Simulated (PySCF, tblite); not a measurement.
# C6H8BrFO: geometry, infrared bands and NMR shifts

Aim: predict the infrared bands and NMR shifts of C6H8BrFO (`O=C(Br)[C@@H]1CCC[C@@H]1F`).

Computed with tblite 0.8.0 and PySCF 2.14.0, with density-fitted response routines of our own, on a single molecule in the gas phase. Atoms are numbered from 0 throughout.

### Step 1. Starting geometry

17 atoms, charge 0, multiplicity 1; geometry from: force field or distance geometry start.

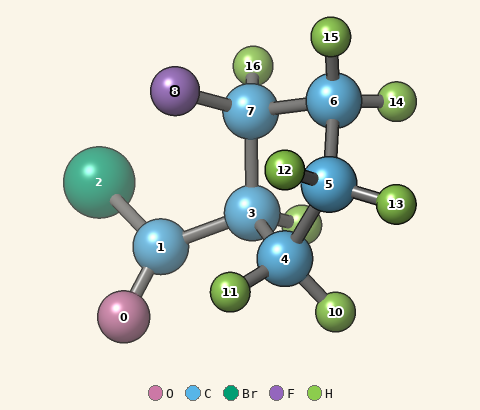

As it starts; oxygen pink, carbon blue, bromine teal, fluorine purple, hydrogen green, atoms numbered.

### Step 2. Optimising the geometry with GFN2-xTB

What the job is given:

```
{"job": {"kind": "relax", "xc": "GFN2-xTB", "basis": "xTB"}, "charge": 0, "multiplicity": 1}
O      1.518100     2.554400     0.449300
C      1.646200     1.351800     0.553100
Br     3.160100     0.785200     1.628200
C      0.840300     0.315900    -0.180600
C     -0.453900     0.861600    -0.778500
C     -1.533100    -0.201800    -0.562200
C     -0.788700    -1.419800    -0.035000
C      0.379000    -0.812500     0.737800
F     -0.098900    -0.303300     1.898000
H      1.461900    -0.097700    -0.973800
H     -0.314000     1.043000    -1.859300
H     -0.773300     1.809700    -0.339100
H     -2.250300     0.156900     0.199500
H     -2.083800    -0.424800    -1.475600
H     -0.428500    -2.025700    -0.862700
H     -1.437900    -2.034000     0.616600
H      1.149700    -1.546800     0.974400
```

The run is started by

```bash
OMP_NUM_THREADS=1 python probes_run.py task.json out
```

One launch serves the whole session: the jobs run in the order shown.

What it wrote:

```text
step      E/eV     max force
  0    -811.29211    2.829
  1    -811.32514    3.873
  2    -811.39867    0.645
  3    -811.40980    0.431
  4    -811.43218    0.300
  5    -811.43893    0.290
  6    -811.44769    0.259
  7    -811.45183    0.200
  8    -811.45458    0.111
  9    -811.45600    0.093
 10    -811.45699    0.075
 11    -811.45766    0.078
 12    -811.45831    0.085
 13    -811.45903    0.081
 14    -811.45990    0.071
 15    -811.46089    0.096
 16    -811.46197    0.091
 17    -811.46320    0.082
 18    -811.46471    0.102
 19    -811.46658    0.108
 20    -811.46865    0.110
 21    -811.47060    0.105
 22    -811.47224    0.095
 23    -811.47364    0.093
 24    -811.47499    0.087
 25    -811.47620    0.084
 26    -811.47725    0.097
 27    -811.47825    0.085
 28    -811.47926    0.248
 29    -811.48036    0.129
 30    -811.48140    0.067
 31    -811.48200    0.046
 32    -811.48232    0.045
 33    -811.48314    0.067
 34    -811.48389    0.065
 35    -811.48466    0.058
 36    -811.48523    0.048
 37    -811.48572    0.049
 38    -811.48610    0.040
 39    -811.48635    0.033
 40    -811.48651    0.042
 41    -811.48663    0.032
 42    -811.48675    0.035
 43    -811.48687    0.025
 44    -811.48693    0.020
 45    -811.48700    0.022
 46    -811.48706    0.021
 47    -811.48712    0.020
 48    -811.48717    0.017
 49    -811.48722    0.020
 50    -811.48727    0.016
 51    -811.48731    0.014
 52    -811.48733    0.015
 53    -811.48736    0.016
 54    -811.48740    0.017
 55    -811.48745    0.016
 56    -811.48749    0.015
 57    -811.48752    0.012
 58    -811.48755    0.013
 59    -811.48759    0.015
 60    -811.48765    0.016
 61    -811.48770    0.019
 62    -811.48775    0.017
 63    -811.48780    0.017
 64    -811.48786    0.022
 65    -811.48793    0.031
 66    -811.48802    0.033
 67    -811.48812    0.029
 68    -811.48824    0.026
 69    -811.48837    0.026
 70    -811.48850    0.031
 71    -811.48865    0.040
 72    -811.48884    0.047
 73    -811.48912    0.047
 74    -811.48944    0.044
 75    -811.48976    0.045
 76    -811.49006    0.051
 77    -811.49034    0.054
 78    -811.49063    0.047
 79    -811.49088    0.046
 80    -811.49083    0.065
 81    -811.49115    0.036
 82    -811.49124    0.040
 83    -811.49147    0.042
 84    -811.49156    0.025
 85    -811.49175    0.030
 86    -811.49191    0.033
 87    -811.49210    0.028
 88    -811.49225    0.030
 89    -811.49238    0.041
 90    -811.49252    0.034
 91    -811.49270    0.028
 92    -811.49284    0.027
 93    -811.49299    0.023
 94    -811.49310    0.020
 95    -811.49318    0.023
 96    -811.49325    0.027
 97    -811.49331    0.028
 98    -811.49339    0.020
 99    -811.49345    0.014
100    -811.49348    0.011
101    -811.49350    0.014
102    -811.49352    0.013
103    -811.49353    0.009
```

Relaxation path: (not every step is listed)

```csv
step,energy from step 0 (eV),largest force (eV/Å)
0,0.0000,2.8290
1,-0.0330,3.8729
2,-0.1066,0.6446
3,-0.1177,0.4310
4,-0.1401,0.3002
5,-0.1468,0.2897
6,-0.1556,0.2595
7,-0.1597,0.2001
8,-0.1625,0.1113
17,-0.1711,0.0820
26,-0.1851,0.0968
35,-0.1925,0.0581
44,-0.1948,0.0204
53,-0.1952,0.0164
62,-0.1956,0.0175
71,-0.1965,0.0396
80,-0.1987,0.0647
89,-0.2003,0.0413
98,-0.2013,0.0202
99,-0.2013,0.0143
100,-0.2014,0.0114
101,-0.2014,0.0137
102,-0.2014,0.0132
103,-0.2014,0.0094
```

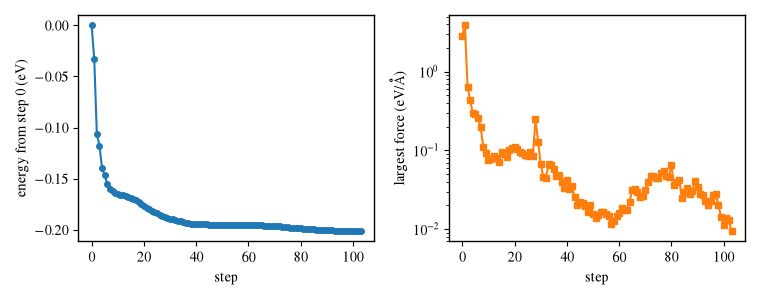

Energy and largest force along the relaxation.

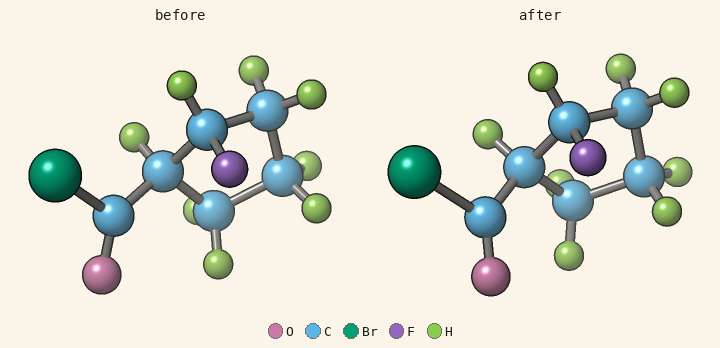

The geometry before (left) and after (right).

Close pairs (by a distance rule), those that changed most:

```csv
bond,before (Å),after (Å),change (Å)
O0–C1,1.214,1.177,-0.037
C1–Br2,1.941,1.974,+0.032
C7–F8,1.354,1.378,+0.024
C3–C7,1.526,1.549,+0.023
C6–H15,1.106,1.088,-0.018
C3–C4,1.527,1.543,+0.016
C5–H12,1.106,1.090,-0.016
C4–H10,1.105,1.090,-0.015
```

The end geometry stands in the next job.

### Step 3. Infrared spectrum with GFN2-xTB

What the job is given:

```
{"job": {"kind": "ir", "xc": "GFN2-xTB", "basis": "xTB"}, "charge": 0, "multiplicity": 1}
O      1.049038     2.482665     0.919254
C      1.454255     1.406899     0.666520
Br     3.188937     0.843206     1.420362
C      0.864288     0.328379    -0.182350
C     -0.380706     0.789053    -0.967905
C     -1.529432    -0.107292    -0.491941
C     -0.837055    -1.388071    -0.029965
C      0.396969    -0.863357     0.690619
F      0.033213    -0.419191     1.943857
H      1.646862    -0.035115    -0.853553
H     -0.207376     0.659039    -2.035746
H     -0.590837     1.841290    -0.782402
H     -2.035324     0.352067     0.357485
H     -2.262154    -0.287571    -1.275428
H     -0.527875    -1.996847    -0.879166
H     -1.453893    -1.987502     0.636759
H      1.184092    -1.605621     0.853689
```

What it wrote:

```text
mode    cm-1     km/mol
  1      34.3      0.45
  2      45.2      0.13
  3     118.2      0.31
  4     175.3      1.65
  5     197.8      0.74
  6     267.8      4.28
  7     336.7      3.48
  8     389.0     10.30
  9     401.1      9.59
 10     569.0      4.40
 11     597.4     16.04
 12     676.2     76.67
 13     747.3      3.61
 14     833.5     70.84
 15     856.1      6.21
 16     868.9     17.43
 17     965.4     11.34
 18     978.7     12.35
 19    1005.5     26.12
 20    1015.5     71.25
 21    1064.2     23.47
 22    1103.3     11.33
 23    1113.6     10.63
 24    1143.7     23.42
 25    1170.0      8.33
 26    1196.5     25.21
 27    1222.8      6.46
 28    1236.2      6.30
 29    1277.3     13.71
 30    1295.2      2.08
 31    1305.5     22.78
 32    1313.0      2.92
 33    1318.5      2.16
 34    1460.0      2.69
 35    1472.9      3.19
 36    1490.3      4.49
 37    1868.0    439.80
 38    2949.5     12.20
 39    2958.3     29.16
 40    2997.5      3.63
 41    3004.3      2.73
 42    3014.2     47.23
 43    3023.3     13.79
 44    3028.1     28.20
 45    3031.1     23.91
```

The strongest bands and the atoms that carry them (share of the mass-weighted mode):

```csv
cm⁻¹,km/mol,atoms
676,76.7,"C1 41 %, C3 13 %, C7 12 %, O0 10 %"
834,70.8,"C1 22 %, C7 18 %, C4 18 %, H10 10 %"
1006,26.1,"C7 18 %, C3 15 %, H13 10 %"
1016,71.2,"C3 14 %, H16 12 %, C4 11 %"
1868,439.8,"C1 60 %, O0 39 %"
2958,29.2,"H9 79 %, H16 12 %"
3014,47.2,"H12 42 %, H14 27 %, H10 20 %"
3028,28.2,"H13 51 %, H15 32 %"
```

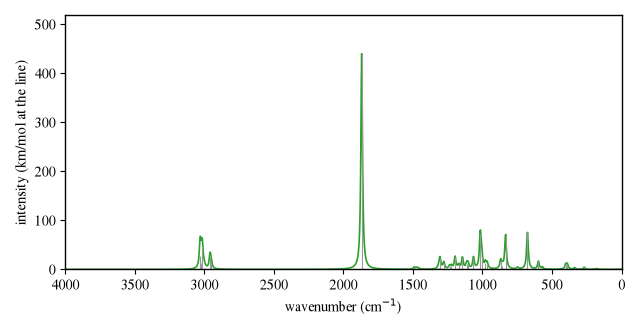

The infrared spectrum from these modes, unscaled. Lines are broadened to a width of 14 cm⁻¹ (Lorentzian).

### Step 4. Shielding tensors: PBE0/pcSseg-1

Same as in step 3 but for these lines:

```diff
@@ -1,2 +1,2 @@
-{"job": {"kind": "ir", "xc": "GFN2-xTB", "basis": "xTB"}, "charge": 0, "multiplicity": 1}
+{"job": {"kind": "nmr", "xc": "PBE0", "basis": "pcSseg-1"}, "charge": 0, "multiplicity": 1}
 O      1.049038     2.482665     0.919254
```

Level: GIAO PBE0/pcSseg-1 NMR shielding, non-relativistic, gas phase.

What it wrote:

```text
coarse grid: 68672 points
cycle   1  E = -2981.4488773752  dE =  1.540e-01  |g| = 1.132e+00  |ddm| = 3.814e+00
cycle   2  E = -2980.8212382110  dE =  6.276e-01  |g| = 2.077e+00  |ddm| = 2.123e+00
cycle   3  E = -2981.5900060022  dE = -7.688e-01  |g| = 3.919e-01  |ddm| = 1.801e+00
cycle   4  E = -2981.6162561026  dE = -2.625e-02  |g| = 1.481e-01  |ddm| = 4.156e-01
cycle   5  E = -2981.6200358084  dE = -3.780e-03  |g| = 3.514e-02  |ddm| = 1.356e-01
cycle   6  E = -2981.6202013814  dE = -1.656e-04  |g| = 1.005e-02  |ddm| = 3.303e-02
cycle   7  E = -2981.6202226142  dE = -2.123e-05  |g| = 2.464e-03  |ddm| = 1.295e-02
cycle   8  E = -2981.6202240687  dE = -1.454e-06  |g| = 5.497e-04  |ddm| = 2.752e-03
final grid: 146112 points
cycle   9  E = -2981.6201928692  dE = -7.148e-09  |g| = 8.248e-04  |ddm| = 2.586e-03
cycle  10  E = -2981.6201925349  dE =  3.343e-07  |g| = 1.523e-03  |ddm| = 2.215e-03
cycle  11  E = -2981.6201930137  dE = -4.788e-07  |g| = 1.960e-04  |ddm| = 1.432e-03
cycle  12  E = -2981.6201930210  dE = -7.281e-09  |g| = 3.574e-05  |ddm| = 1.577e-04
cycle  13  E = -2981.6201930212  dE = -2.346e-10  |g| = 5.638e-06  |ddm| = 3.519e-05
converged SCF energy = -2981.6201930212

GIAO shielding tensors (ppm)
atom      isotropic    diamagn.    paramagn.     s11        s22        s33       span
  0 O     -280.672     396.762    -677.434   -669.536   -390.188    217.708    887.244
  1 C       -3.214     246.757    -249.971   -101.643     34.311     57.692    159.335
  2 Br    1555.058    3122.842   -1567.784    670.846   1167.268   2827.060   2156.214
  3 C      118.082     253.359    -135.277     88.791    110.625    154.829     66.038
  4 C      158.425     246.774     -88.349    131.612    166.293    177.370     45.757
  5 C      158.839     247.004     -88.166    128.647    170.793    177.076     48.430
  6 C      148.357     249.045    -100.688    128.555    150.126    166.391     37.837
  7 C       85.605     240.879    -155.273     61.588     82.628    112.600     51.013
  8 F      381.069     474.135     -93.066    332.228    373.311    437.668    105.439
  9 H       28.076      30.877      -2.802     22.926     28.799     32.503      9.577
 10 H       30.135      30.225      -0.089     24.584     28.532     37.291     12.707
 11 H       29.039      30.312      -1.273     24.243     27.867     35.007     10.764
 12 H       29.528      30.101      -0.574     25.882     27.146     35.555      9.673
 13 H       29.925      29.229       0.696     24.783     27.210     37.784     13.001
 14 H       30.271      30.455      -0.184     25.995     27.851     36.969     10.974
 15 H       29.484      29.228       0.255     25.234     26.836     36.381     11.147
 16 H       25.992      29.282      -3.290     23.728     25.566     28.684      4.957
```

Wall time 48 s (1 thread of Arm Neoverse V1, shared host); peak memory 0.91 GiB.

The references, computed at this level on geometries of the same kind, shield at (ppm): 1H TMS 31.72, 13C TMS 186.9, 19F CFCl3 170.9, 17O H2O 336.1, 79Br HBr 2622. Their shielding less the atom's gives the shift. The references are single molecules in the gas phase, so shifts against H2O, NH3, PH3, H3PO4 or CFCl3 are not on the usual liquid scales and can be off by tens of ppm.

```csv
atoms,environment,σ (ppm),δ (ppm),δ scaled to CDCl3
C1,carbonyl carbon,-3.2,190.1,168.8
C7,sp3 CH bonded to F,85.6,101.3,97.0
C3,sp3 CH α to a carbonyl,118.1,68.8,65.3
C6,sp3 CH2 in a ring,148.4,38.6,35.7
C4,sp3 CH2 in a ring,158.4,28.5,25.9
C5,sp3 CH2 in a ring,158.8,28.1,25.5
H16,hydrogen on an sp3 CH bonded to F,25.99,5.72,5.50
H9,hydrogen on an sp3 CH α to a carbonyl,28.08,3.64,3.54
H11,hydrogen on an sp3 CH2 in a ring,29.04,2.68,2.63
H15,hydrogen on an sp3 CH2 in a ring,29.48,2.23,2.21
H12,hydrogen on an sp3 CH2 in a ring,29.53,2.19,2.17
H13,hydrogen on an sp3 CH2 in a ring,29.93,1.79,1.79
H10,hydrogen on an sp3 CH2 in a ring,30.14,1.58,1.60
H14,hydrogen on an sp3 CH2 in a ring,30.27,1.45,1.47
O0,carbonyl oxygen,-280.7,616.8,–
Br2,bromine bonded to C,1555,1067,–
F8,fluorine on an sp3 carbon,381.1,-210.1,–
```

The scaled column applies a straight-line fit of computed shieldings to shifts measured in CDCl3, with any fitted terms for Cl, Br or S neighbours, and one for carbons that bear F (root-mean-square error 0.16 ppm for H, 1.9 ppm for C).

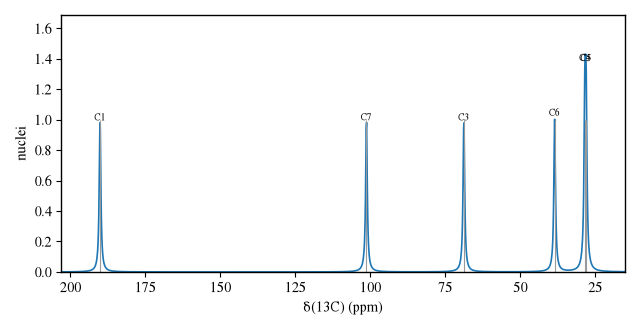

13C lines at the computed shifts, without couplings. Lines are broadened to a width of 0.65 ppm (Lorentzian).

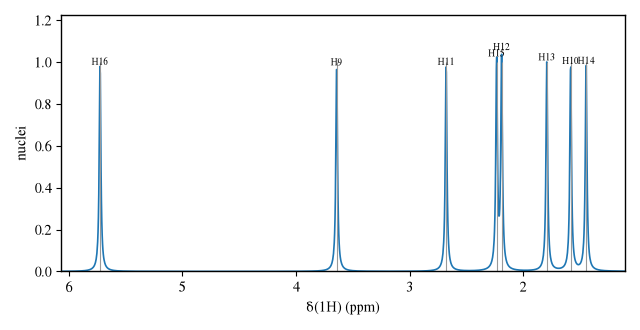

1H lines at the computed shifts, without couplings. Lines are broadened to a width of 0.02 ppm (Lorentzian).

Charges from the same density, by scheme (e):

```csv
atoms,Mulliken,IAO,Hirshfeld,ESP fit
O0,-0.27,-0.32,-0.17,-0.25
C1,0.36,0.35,0.18,0.12
Br2,-0.17,-0.11,-0.07,-0.12
C3,-0.37,-0.19,-0.04,0.31
C4,-0.13,-0.27,-0.07,0.02
C5,-0.22,-0.26,-0.07,-0.15
C6,-0.21,-0.28,-0.08,-0.09
C7,0.23,0.19,0.07,0.17
F8,-0.33,-0.33,-0.10,-0.22
```

ESP fit charges:

O0 -0.25; C1 0.12; Br2 -0.12; C3 0.31; C4 0.02; C5 -0.15; C6 -0.09; C7 0.17; F8 -0.22; H9 -0.05; H10 0.01; H11 0.01; H12 0.07; H13 0.05; H14 0.04; H15 0.06; H16 0.00

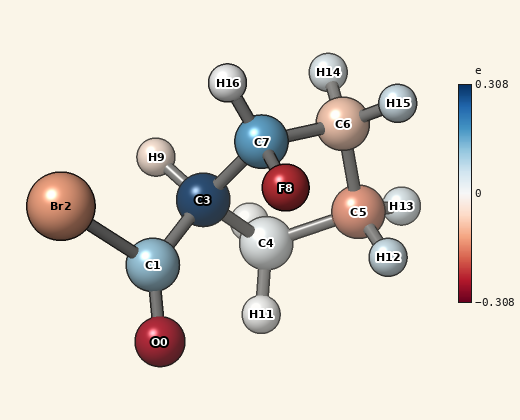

ESP fit charges, as colours on the atoms.

Mayer bond orders: O0–C1 2.11, C1–Br2 0.92, C1–C3 0.87, C3–C4 0.99, C4–C5 1.05, C5–C6 1.02, C6–C7 1.03, C7–F8 0.88, C7–C3 0.94.

Ring of atoms C3, C4, C5, C6, C7: NICS(0) -4.8, NICS(1) -3.8, NICS(1)zz -2.6 ppm (means of both faces).

### Step 5. Results

| quantity | value |
| --- | --- |
| strongest single infrared mode (GFN2-xTB) | 1868 cm⁻¹, 440 km/mol |
| zero-point energy (GFN2-xTB) | 81.7 kcal/mol |
| 13C shifts against TMS (PBE0/pcSseg-1) | 190.1, 101.3, 68.8, 38.6, 28.5, 28.1 ppm |
| 1H shifts against TMS (PBE0/pcSseg-1) | 5.72, 3.64, 2.68, 2.23, 2.19, 1.79, 1.58, 1.45 ppm |
| 17O shifts against H2O (PBE0/pcSseg-1) | 616.8 ppm |
| 79Br shifts against HBr (PBE0/pcSseg-1) | 1067 ppm |
| 19F shifts against CFCl3 (PBE0/pcSseg-1) | -210.1 ppm |

Over 103 steps the energy fell by 0.201 eV; of the close pairs, O0–C1 changed most, 1.214 to 1.177 Å. All 45 modes are real, so the xTB geometry is a minimum. The strongest single mode, at 1868 cm⁻¹, moves mainly C1 and O0. Unscaled tight-binding wavenumbers are off by several per cent, some by more. Its intensities can rank the bands wrongly. C1 stands next to heavy halogen, whose spin-orbit shielding this run leaves out, so the computed shift lies too far downfield, most of all for carbon beside Br or I. The most deshielded hydrogen is H16 (hydrogen on an sp3 CH bonded to F), at 5.72 ppm: its carbon carries F, an electronegative neighbour. At PBE0/pcSseg-1: The largest span, 2156 ppm, is at Br2, where the paramagnetic term is -1568 ppm. Spin-orbit coupling is left out, which matters for shieldings and couplings at and beside the heavy atoms.
